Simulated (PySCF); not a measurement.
# C6N6Ni (-2): ligand-field states

Wanted: ligand-field states for C6N6Ni (-2).

Computed with PySCF 2.14.0 and routines of our own; the level stands in each step. Atoms count from 0.

## 1. The system as given

13 atoms, charge -2, states of the metal's open shell are computed; geometry from: model geometry, bond lengths from ionic radii.

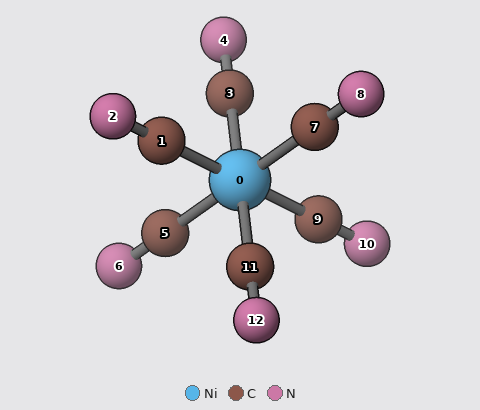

The starting geometry (nickel blue, carbon brown, nitrogen pink); sticks join atoms by distance alone.

## 2. Ligand-field states: state-averaged CASSCF in water

The job: settings as JSON, then the geometry in Å.

```
{"job": {"kind": "lf", "basis": {"metal": "x2c-TZVPall", "ligand": "x2c-SVPall"}, "nevpt": true, "solvent": "water"}, "charge": -2, "metal": "Ni", "open_shell": "d6"}
Ni     0.000000     0.000000     0.000000
C      1.329361    -0.767507     1.085419
N      2.153140    -1.243116     1.758032
C      0.000000     1.535013     1.085419
N      0.000000     2.486232     1.758032
C     -1.329361    -0.767507     1.085419
N     -2.153140    -1.243116     1.758032
C      1.329361     0.767507    -1.085419
N      2.153140     1.243116    -1.758032
C     -1.329361     0.767507    -1.085419
N     -2.153140     1.243116    -1.758032
C     -0.000000    -1.535013    -1.085419
N     -0.000000    -2.486232    -1.758032
```

With the program's defaults for keys left out, this is: state-averaged CASSCF of the metal d shell, SC-NEVPT2 on the averaged canonical orbitals, state-interaction spin-orbit coupling.

On the command line:

```console
$ OMP_NUM_THREADS=1 python lf_run.py task.json out
```

This one command runs all jobs of the session in turn.

What it wrote:

```text
basis functions 216, electrons 108, active (6e, 5o)
stage 1: DIIS on the effective Fock matrix, level shift 0.30
cycle   1  E = -2057.7350828721  dE = -2.058e+03  max|g| = 4.563e+00
cycle   2  E = -2064.1597659140  dE = -6.425e+00  max|g| = 3.965e+00
cycle   3  E = -2065.5102047695  dE = -1.350e+00  max|g| = 3.149e+00
cycle   4  E = -2071.4595274097  dE = -5.949e+00  max|g| = 4.591e-01
cycle   5  E = -2071.5558395548  dE = -9.631e-02  max|g| = 2.822e-01
cycle   6  E = -2070.7040467379  dE =  8.518e-01  max|g| = 7.695e-01
cycle   7  E = -2071.6646836745  dE = -9.606e-01  max|g| = 2.319e-01
cycle   8  E = -2071.4282261046  dE =  2.365e-01  max|g| = 4.138e-01
cycle   9  E = -2071.7109543345  dE = -2.827e-01  max|g| = 1.461e-01
cycle  10  E = -2071.6413598844  dE =  6.959e-02  max|g| = 2.301e-01
cycle  11  E = -2071.6616211233  dE = -2.026e-02  max|g| = 2.037e-01
cycle  12  E = -2071.6060069267  dE =  5.561e-02  max|g| = 2.508e-01
cycle  13  E = -2071.5812282596  dE =  2.478e-02  max|g| = 2.901e-01
cycle  14  E = -2071.4897556810  dE =  9.147e-02  max|g| = 3.833e-01
cycle  15  E = -2071.5134177003  dE = -2.366e-02  max|g| = 3.709e-01
stage 2: quasi-Newton rotations from the point of smallest gradient
cycle  17  E = -2071.8124146218  dE = -1.015e-01  max|g| = 3.013e-01
cycle  18  E = -2072.0411513486  dE = -2.287e-01  max|g| = 2.505e-01
cycle  20  E = -2072.2523422164  dE = -2.112e-01  max|g| = 2.873e-01
cycle  21  E = -2072.3621537091  dE = -1.098e-01  max|g| = 2.189e-01
cycle  24  E = -2072.4181679637  dE = -5.601e-02  max|g| = 1.343e-01
cycle  25  E = -2072.4686862961  dE = -5.052e-02  max|g| = 3.967e-02
cycle  26  E = -2072.4745520126  dE = -5.866e-03  max|g| = 1.350e-02
cycle  27  E = -2072.4750320336  dE = -4.800e-04  max|g| = 1.214e-02
cycle  28  E = -2072.4752454209  dE = -2.134e-04  max|g| = 2.886e-03
cycle  29  E = -2072.4752602144  dE = -1.479e-05  max|g| = 1.297e-03
cycle  30  E = -2072.4752637579  dE = -3.543e-06  max|g| = 5.412e-04
cycle  31  E = -2072.4752640386  dE = -2.806e-07  max|g| = 2.082e-04
cycle  32  E = -2072.4752640795  dE = -4.089e-08  max|g| = 9.955e-05
cycle  33  E = -2072.4752640875  dE = -8.024e-09  max|g| = 2.615e-05
cycle  34  E = -2072.4752640886  dE = -1.064e-09  max|g| = 8.264e-06
converged average energy = -2072.4752640886

 mult deg   label        CASSCF/cm-1   NEVPT2/cm-1
   1   1   1A1g                0.0           0.0
   3   3   3T1g            -2436.9       94428.9
   1   3   1T1g             3213.2       99379.5
   3   3   3T2g             2619.7      101916.8
   1   1   1A1g           176648.7      103552.0
   1   3   1T2g            12093.5      113068.5
   5   3   5T2g             5136.8      150290.7
   3   3   3T1g            19095.1      160009.0
   3   3   3T2g            19702.4      161197.8
   3   3   3T2g            25372.2      163193.9
   1   3   1T2g            27726.1      165602.7
   3   3   3T1g            27618.8      170811.9
   3   2   3Eg             28189.5      171411.8
   1   2   1Eg             31435.1      172243.1
   3   3   3T1g            38489.5      173329.3
   1   1   1A1g            33398.6      174385.1
   1   3   1T2g            36769.1      174491.3
   1   1   1A2g            38555.5      177938.8
   1   3   1T1g            37949.9      177972.2
   1   2   1Eg             49989.5      186106.3
   1   3   1T2g            51451.9      187345.7
   3   1   3A2g            47751.4      189737.7
   1   2   1Eg             63118.8      202488.8
   5   2   5Eg             44356.3      202675.0
   1   1   1A1g            70344.1      209226.0
   3   2   3Eg             58986.5      210729.2
   3   3   3T1g            69026.1      223490.9
   3   3   3T2g            69981.4      224122.0
   3   1   3A1g            70370.5      224168.2
   3   2   3Eg             72497.8      224668.1
   1   3   1T2g           152041.3      225847.7
   3   1   3A2g            77249.1      225984.7
   1   3   1T2g            76204.9      227316.5
   1   1   1A2g            76075.6      227367.2
   1   2   1Eg             86125.0      227533.3
   1   1   1A1g            89571.8      227617.6
   3   3   3T1g           134113.3      227691.4
   1   3   1T1g            79040.4      228807.0
   1   2   1Eg            149910.0      231240.9
   3   3   3T2g            90258.5      235140.9
   3   3   3T1g            91444.2      236397.1
   1   3   1T1g            96908.9      238647.2
   1   3   1T2g            99240.9      240606.2

spin-orbit levels / cm-1
      0.00  x1  1A1g 1.00
  94159.58  x1  3T1g 1.00
  94159.64  x1  3T1g 1.00
  94173.97  x1  3T1g 1.00
  94173.99  x1  3T1g 1.00
  94174.03  x1  3T1g 1.00
  94641.26  x1  3T1g 1.00
  94641.31  x1  3T1g 1.00
  94641.34  x1  3T1g 1.00
  94895.46  x1  3T1g 1.00
  99267.25  x1  1T1g 0.95 3T2g 0.05
  99267.26  x1  1T1g 0.95 3T2g 0.05
  99267.27  x1  1T1g 0.95 3T2g 0.05
 101714.74  x1  3T2g 1.00
 101714.80  x1  3T2g 1.00
 101818.93  x1  3T2g 0.95 1T1g 0.05
 101818.96  x1  3T2g 0.95 1T1g 0.05
 101818.98  x1  3T2g 0.95 1T1g 0.05
 102168.62  x1  3T2g 1.00
 102168.65  x1  3T2g 1.00
 102168.67  x1  3T2g 1.00
 102396.52  x1  3T2g 1.00
 103555.04  x1  1A1g 1.00
 113076.87  x3  1T2g 1.00
 149799.04  x3  5T2g 1.00
 150137.00  x2  5T2g 1.00
 150137.60  x3  5T2g 1.00
 150617.99  x1  5T2g 1.00
 150619.20  x3  5T2g 1.00
 150620.17  x3  5T2g 1.00
```

Run time: 37 s. Hardware: 1 thread of Arm Neoverse V2, shared host; peak memory 0.6 GiB.

Warnings kept with the result: an active orbital is not mainly the metal shell.

An active orbital is only 61 % metal, under the run's own bar for a metal shell, so levels, ζ, ground spin and magnetism of this run may not be those of the metal's shell and are not read here.

## 3. Ligand-field states: state-averaged CASSCF (polar angle and twist at [50, 60]°) in water

The job: settings as JSON, then the geometry in Å.

```
{"job": {"kind": "lf", "basis": {"metal": "x2c-TZVPall", "ligand": "x2c-SVPall"}, "nevpt": true, "solvent": "water", "reuse": true}, "charge": -2, "metal": "Ni", "open_shell": "d6"}
Ni     0.000000     0.000000     0.000000
C      1.247218    -0.720082     1.208441
N      2.020095    -1.166303     1.957288
C      0.000000     1.440164     1.208441
N      0.000000     2.332605     1.957288
C     -1.247218    -0.720082     1.208441
N     -2.020095    -1.166303     1.957288
C      1.247218     0.720082    -1.208441
N      2.020095     1.166303    -1.957288
C     -1.247218     0.720082    -1.208441
N     -2.020095     1.166303    -1.957288
C     -0.000000    -1.440164    -1.208441
N     -0.000000    -2.332605    -1.957288
```

With the program's defaults for keys left out, this is: state-averaged CASSCF of the metal d shell, SC-NEVPT2 on the averaged canonical orbitals, state-interaction spin-orbit coupling.

What it wrote:

```text
basis functions 216, electrons 108, active (6e, 5o)
start from the orbitals of the previous structure
stage 1: DIIS on the effective Fock matrix, level shift 0.30
cycle   1  E = -2061.8497748224  dE = -2.062e+03  max|g| = 3.607e+00
cycle   2  E = -2070.7474832391  dE = -8.898e+00  max|g| = 8.438e-01
cycle   3  E = -2071.5763676272  dE = -8.289e-01  max|g| = 2.850e-01
cycle   4  E = -2071.5878386256  dE = -1.147e-02  max|g| = 3.279e-01
cycle   5  E = -2071.6873754479  dE = -9.954e-02  max|g| = 4.080e-01
cycle   6  E = -2071.4979088307  dE =  1.895e-01  max|g| = 3.998e-01
cycle   7  E = -2071.6590467993  dE = -1.611e-01  max|g| = 3.634e-01
cycle   8  E = -2071.6512716037  dE =  7.775e-03  max|g| = 4.505e-01
cycle   9  E = -2071.7218929754  dE = -7.062e-02  max|g| = 4.646e-01
cycle  10  E = -2071.6068282511  dE =  1.151e-01  max|g| = 4.602e-01
cycle  11  E = -2071.5837836339  dE =  2.304e-02  max|g| = 5.028e-01
cycle  12  E = -2071.4532388159  dE =  1.305e-01  max|g| = 5.523e-01
cycle  13  E = -2071.5371118144  dE = -8.387e-02  max|g| = 6.291e-01
cycle  14  E = -2071.1541743414  dE =  3.829e-01  max|g| = 7.339e-01
cycle  15  E = -2070.5906775883  dE =  5.635e-01  max|g| = 1.173e+00
stage 2: quasi-Newton rotations from the point of smallest gradient
cycle  17  E = -2071.7938733238  dE = -2.175e-01  max|g| = 8.275e-02
cycle  18  E = -2071.8284691471  dE = -3.460e-02  max|g| = 1.742e-01
cycle  20  E = -2071.9795260336  dE = -1.511e-01  max|g| = 1.951e-01
cycle  21  E = -2072.1557427977  dE = -1.762e-01  max|g| = 2.857e-01
cycle  23  E = -2072.3174916850  dE = -1.617e-01  max|g| = 2.175e-01
cycle  24  E = -2072.4054450971  dE = -8.795e-02  max|g| = 1.744e-01
cycle  27  E = -2072.4531083377  dE = -4.766e-02  max|g| = 6.282e-02
cycle  28  E = -2072.4582037334  dE = -5.095e-03  max|g| = 1.925e-02
cycle  29  E = -2072.4591990642  dE = -9.953e-04  max|g| = 1.726e-02
cycle  30  E = -2072.4596599866  dE = -4.609e-04  max|g| = 5.424e-03
cycle  31  E = -2072.4597927483  dE = -1.328e-04  max|g| = 2.083e-03
cycle  32  E = -2072.4598086323  dE = -1.588e-05  max|g| = 9.929e-04
cycle  33  E = -2072.4598132366  dE = -4.604e-06  max|g| = 2.991e-04
cycle  34  E = -2072.4598143874  dE = -1.151e-06  max|g| = 2.665e-04
cycle  35  E = -2072.4598147188  dE = -3.314e-07  max|g| = 1.193e-04
cycle  36  E = -2072.4598147657  dE = -4.696e-08  max|g| = 3.505e-05
cycle  37  E = -2072.4598147732  dE = -7.438e-09  max|g| = 1.615e-05
cycle  38  E = -2072.4598147741  dE = -9.168e-10  max|g| = 6.778e-06
converged average energy = -2072.4598147741

 mult deg   label        CASSCF/cm-1   NEVPT2/cm-1
   1   1   1A1g                0.0           0.0
   1   1   1A1g           177398.4       28494.7
   3   1   3A2g            -4055.0       95677.2
   3   2   3Eg             -3754.0       95995.6
   1   2   1Eg              2050.9      100603.3
   1   1   1A2g             1517.2      100622.5
   3   2   3Eg              2014.8      102768.8
   3   1   3A1g              -25.0      103808.8
   1   1   1A1g             8817.7      112468.5
   1   2   1Eg             11577.4      114320.1
   5   2   5Eg              3185.6      152439.4
   5   1   5A1g             3931.6      153275.6
   3   1   3A2g            17053.8      162148.2
   3   2   3Eg             17344.4      162244.7
   3   2   3Eg             17548.7      163474.8
   3   1   3A1g            18470.5      163513.8
   3   1   3A1g            24031.3      164772.2
   3   2   3Eg             23211.8      165417.5
   1   2   1Eg             25340.3      167391.5
   1   1   1A1g            26944.6      168273.4
   3   1   3A2g            25877.4      173015.9
   3   2   3Eg             25891.6      173233.5
   3   2   3Eg             26478.3      173722.8
   1   2   1Eg             29686.4      174545.9
   3   2   3Eg             35976.1      175044.1
   3   1   3A2g            37105.7      175885.9
   1   1   1A1g            35474.5      175951.8
   1   1   1A1g            31646.3      176704.3
   1   2   1Eg             34601.8      176928.2
   1   1   1A2g            35554.8      179979.1
   1   2   1Eg             36276.9      180161.9
   1   1   1A2g            36863.0      180182.8
   1   2   1Eg             47877.5      188292.2
   1   1   1A1g            49147.8      189008.7
   1   2   1Eg             49669.6      189474.8
   3   1   3A2g            46259.7      192146.3
   1   2   1Eg             61394.2      204529.4
   5   2   5Eg             43039.6      205454.0
   1   1   1A1g           153937.4      208491.4
   1   1   1A1g            68844.7      211080.2
   3   2   3Eg             57608.8      213259.1
   3   2   3Eg            135133.6      215194.8
   1   2   1Eg            152130.5      219206.1
   3   2   3Eg             67421.0      226223.4
   3   1   3A2g            68143.3      226504.2
   3   1   3A1g            67981.3      226669.6
   3   2   3Eg             68955.8      226930.0
   3   1   3A1g            69034.8      226948.3
   3   2   3Eg             71210.0      227535.6
   3   1   3A2g            75636.7      228674.3
   1   1   1A1g            73956.0      229794.4
   1   1   1A2g            74323.2      229981.9
   1   2   1Eg             75003.6      230130.8
   1   1   1A1g            87622.5      230276.6
   1   2   1Eg             84144.7      230294.2
   1   2   1Eg             77560.2      231356.4
   1   1   1A2g            78649.0      231699.4
   3   1   3A2g           132476.0      232066.6
   1   2   1Eg            148649.0      233413.6
   3   2   3Eg             87777.3      237417.0

spin-orbit levels / cm-1
      0.00  x1  1A1g 1.00
  28502.33  x1  1A1g 1.00
  95556.49  x1  3A2g 0.89 3Eg 0.11
  95564.78  x1  3A2g 0.80 3Eg 0.20
  95564.81  x1  3A2g 0.80 3Eg 0.20
  95614.50  x1  3Eg 0.97
  95614.53  x1  3Eg 0.97
  96052.20  x1  3Eg 0.82 3A2g 0.17
  96052.21  x1  3Eg 0.82 3A2g 0.17
  96334.81  x1  3Eg 1.00
  96435.28  x1  3Eg 0.89 3A2g 0.11
 100475.29  x1  1A2g 0.94 3A1g 0.03
 100512.91  x2  1Eg 0.95 3Eg 0.04
 102688.36  x1  3Eg 0.97
 102688.38  x1  3Eg 0.97
 102767.69  x1  3Eg 0.94
 102767.71  x1  3Eg 0.94
 102928.55  x1  3Eg 0.90 3A1g 0.06 1A2g 0.04
 102959.69  x1  3Eg 1.00
 103891.34  x2  3A1g 0.95 3Eg 0.04
 103991.21  x1  3A1g 0.91 3Eg 0.08
 112484.04  x1  1A1g 1.00
 114326.89  x2  1Eg 1.00
 152012.50  x2  5Eg 0.96 5A1g 0.03
 152129.50  x1  5Eg 0.91 5A1g 0.09
 152252.91  x1  5Eg 1.00
 152382.37  x2  5Eg 0.94 5A1g 0.05
 152579.26  x2  5Eg 0.92 5A1g 0.08
 152833.49  x2  5Eg 1.00
 153341.91  x2  5A1g 0.92 5Eg 0.08
```

Run time: 34 s. Hardware: 1 thread of Arm Neoverse V2, shared host; peak memory 0.62 GiB.

Warnings kept with the result: an active orbital is not mainly the metal shell.

An active orbital is only 60 % metal, under the run's own bar for a metal shell, so levels, ζ, ground spin and magnetism of this run may not be those of the metal's shell and are not read here.

## 4. Ligand-field states: state-averaged CASSCF (polar angle and twist at [59, 60]°) in water

The job: settings as JSON, then the geometry in Å.

```
{"job": {"kind": "lf", "basis": {"metal": "x2c-TZVPall", "ligand": "x2c-SVPall"}, "nevpt": true, "solvent": "water", "reuse": true}, "charge": -2, "metal": "Ni", "open_shell": "d6"}
Ni     0.000000     0.000000     0.000000
C      1.395578    -0.805737     0.968272
N      2.260391    -1.305037     1.568291
C      0.000000     1.611475     0.968272
N      0.000000     2.610074     1.568291
C     -1.395578    -0.805737     0.968272
N     -2.260391    -1.305037     1.568291
C      1.395578     0.805737    -0.968272
N      2.260391     1.305037    -1.568291
C     -1.395578     0.805737    -0.968272
N     -2.260391     1.305037    -1.568291
C     -0.000000    -1.611475    -0.968272
N     -0.000000    -2.610074    -1.568291
```

With the program's defaults for keys left out, this is: state-averaged CASSCF of the metal d shell, SC-NEVPT2 on the averaged canonical orbitals, state-interaction spin-orbit coupling.

What it wrote:

```text
basis functions 216, electrons 108, active (6e, 5o)
start from the orbitals of the previous structure
stage 1: DIIS on the effective Fock matrix, level shift 0.30
cycle   1  E = -2053.3687143335  dE = -2.053e+03  max|g| = 3.848e+00
cycle   2  E = -2069.8288259910  dE = -1.646e+01  max|g| = 9.004e-01
cycle   3  E = -2071.3568177814  dE = -1.528e+00  max|g| = 3.843e-01
cycle   4  E = -2072.0080437111  dE = -6.512e-01  max|g| = 6.119e-01
cycle   5  E = -2072.2316199609  dE = -2.236e-01  max|g| = 2.812e-01
cycle   6  E = -2072.3548229461  dE = -1.232e-01  max|g| = 2.049e-01
cycle   7  E = -2072.4168044726  dE = -6.198e-02  max|g| = 8.433e-02
cycle   8  E = -2072.4115965242  dE =  5.208e-03  max|g| = 1.935e-01
cycle   9  E = -2072.3870789219  dE =  2.452e-02  max|g| = 2.126e-01
cycle  10  E = -2072.3781003395  dE =  8.979e-03  max|g| = 1.247e-01
cycle  11  E = -2072.3730807181  dE =  5.020e-03  max|g| = 1.153e-01
cycle  12  E = -2072.4032650326  dE = -3.018e-02  max|g| = 1.605e-01
cycle  13  E = -2072.4104472324  dE = -7.182e-03  max|g| = 1.028e-01
cycle  14  E = -2072.3856030071  dE =  2.484e-02  max|g| = 1.709e-01
cycle  15  E = -2072.3634370433  dE =  2.217e-02  max|g| = 2.073e-01
stage 2: quasi-Newton rotations from the point of smallest gradient
cycle  17  E = -2072.4325514879  dE = -1.575e-02  max|g| = 1.326e-01
cycle  18  E = -2072.4349229391  dE = -2.371e-03  max|g| = 1.900e-01
cycle  19  E = -2072.4620000273  dE = -2.708e-02  max|g| = 1.880e-02
cycle  20  E = -2072.4630897684  dE = -1.090e-03  max|g| = 6.408e-03
cycle  21  E = -2072.4633311471  dE = -2.414e-04  max|g| = 7.917e-03
cycle  22  E = -2072.4634275129  dE = -9.637e-05  max|g| = 2.275e-03
cycle  23  E = -2072.4634476572  dE = -2.014e-05  max|g| = 1.586e-03
cycle  24  E = -2072.4634569393  dE = -9.282e-06  max|g| = 3.947e-04
cycle  25  E = -2072.4634573600  dE = -4.207e-07  max|g| = 1.824e-04
cycle  26  E = -2072.4634574346  dE = -7.466e-08  max|g| = 3.944e-05
cycle  27  E = -2072.4634574378  dE = -3.137e-09  max|g| = 1.384e-05
cycle  28  E = -2072.4634574382  dE = -4.511e-10  max|g| = 2.385e-06
converged average energy = -2072.4634574382

 mult deg   label        CASSCF/cm-1   NEVPT2/cm-1
   1   1   1A1g                0.0           0.0
   1   1   1A1g           177133.3       52193.7
   3   1   3A2g            -3090.9       96222.5
   3   2   3Eg             -3854.0       96467.7
   1   1   1A2g             2566.5      100916.9
   1   2   1Eg              1952.2      101170.6
   3   1   3A1g             2729.1      103067.2
   3   2   3Eg              1098.0      103690.8
   1   1   1A1g            12795.3      113585.4
   1   2   1Eg             10049.3      114899.8
   5   1   5A1g             3508.7      152308.8
   5   2   5Eg              3963.8      153112.1
   3   2   3Eg             17576.9      162363.7
   3   1   3A2g            17880.6      162498.9
   3   2   3Eg             18571.0      163597.4
   3   1   3A1g            17694.1      163671.4
   3   2   3Eg             24099.7      165229.3
   3   1   3A1g            23504.5      165837.2
   1   1   1A1g            25234.2      167787.6
   1   2   1Eg             26833.1      168078.9
   3   2   3Eg             26297.6      173361.1
   3   1   3A2g            26106.9      173388.7
   3   2   3Eg             26907.2      173769.2
   1   2   1Eg             30077.6      174704.6
   3   1   3A2g            36225.2      175010.9
   3   2   3Eg             37052.3      175817.4
   1   1   1A1g            32029.9      176862.6
   1   2   1Eg             35449.3      176930.2
   1   1   1A1g            34885.9      177222.9
   1   2   1Eg             36372.7      179917.1
   1   1   1A2g            37520.4      180342.2
   1   1   1A2g            36457.8      180356.7
   1   2   1Eg             48261.9      188447.3
   1   2   1Eg             49983.4      189405.3
   1   1   1A1g            49732.8      189827.5
   3   1   3A2g            46600.4      192249.7
   1   2   1Eg             61788.3      204667.4
   5   2   5Eg             43341.4      205506.7
   3   1   3A2g           135797.8      211028.1
   1   1   1A1g            69207.3      211268.7
   1   2   1Eg            153861.1      212032.0
   3   2   3Eg             57962.7      213372.0
   3   1   3A2g            67483.8      226078.7
   3   2   3Eg             68117.8      226454.7
   3   2   3Eg             68717.8      226744.1
   3   1   3A1g            69296.4      226975.0
   3   1   3A1g            69578.3      227278.1
   3   2   3Eg             71487.0      227528.8
   3   2   3Eg            133431.6      228231.6
   3   1   3A2g            76050.3      228746.0
   1   2   1Eg             74558.8      229897.2
   1   1   1A2g            74509.8      229986.2
   1   1   1A1g            87973.6      230336.0
   1   1   1A1g            76026.6      230340.5
   1   2   1Eg             84580.7      230422.8
   1   2   1Eg            149381.2      231436.4
   1   1   1A2g            77869.3      231506.9
   1   2   1Eg             78337.6      231612.7
   1   1   1A1g           149076.5      233258.4
   3   1   3A1g            88212.6      237438.8

spin-orbit levels / cm-1
      0.00  x1  1A1g 1.00
  52200.15  x1  1A1g 1.00
  95960.56  x1  3A2g 0.72 3Eg 0.28
  95997.12  x1  3A2g 0.69 3Eg 0.31
  95997.15  x1  3A2g 0.69 3Eg 0.31
  96279.15  x2  3Eg 1.00
  96587.23  x1  3Eg 0.99
  96637.67  x1  3Eg 0.69 3A2g 0.31
  96637.70  x1  3Eg 0.69 3A2g 0.31
  96873.69  x1  3Eg 0.72 3A2g 0.28
 100860.01  x1  1A2g 0.96
 101030.30  x1  1Eg 0.94 3Eg 0.05
 101030.32  x1  1Eg 0.94 3Eg 0.05
 103069.99  x1  3A1g 0.91 3Eg 0.07
 103070.01  x1  3A1g 0.91 3Eg 0.07
 103071.78  x1  3A1g 0.90 3Eg 0.07 1A2g 0.03
 103559.81  x1  3Eg 0.94 1Eg 0.04
 103559.82  x1  3Eg 0.94 1Eg 0.04
 103793.70  x2  3Eg 0.93 3A1g 0.06
 103943.38  x1  3Eg 1.00
 104038.21  x1  3Eg 0.92 3A1g 0.07
 113592.51  x1  1A1g 1.00
 114909.62  x2  1Eg 1.00
 152092.99  x1  5A1g 0.80 5Eg 0.20
 152124.93  x2  5A1g 0.82 5Eg 0.18
 152252.50  x2  5A1g 0.94 5Eg 0.06
 152915.69  x2  5Eg 0.95 5A1g 0.05
 152991.48  x1  5Eg 1.00
 153199.36  x1  5Eg 0.80 5A1g 0.20
 153240.79  x2  5Eg 0.87 5A1g 0.13
```

Wall time 28 s (1 thread of Arm Neoverse V2, shared host); peak memory 0.63 GiB.

Warnings kept with the result: an active orbital is not mainly the metal shell.

An active orbital is only 60 % metal, under the run's own bar for a metal shell, so levels, ζ, ground spin and magnetism of this run may not be those of the metal's shell and are not read here.

[end of part 1 of 3]
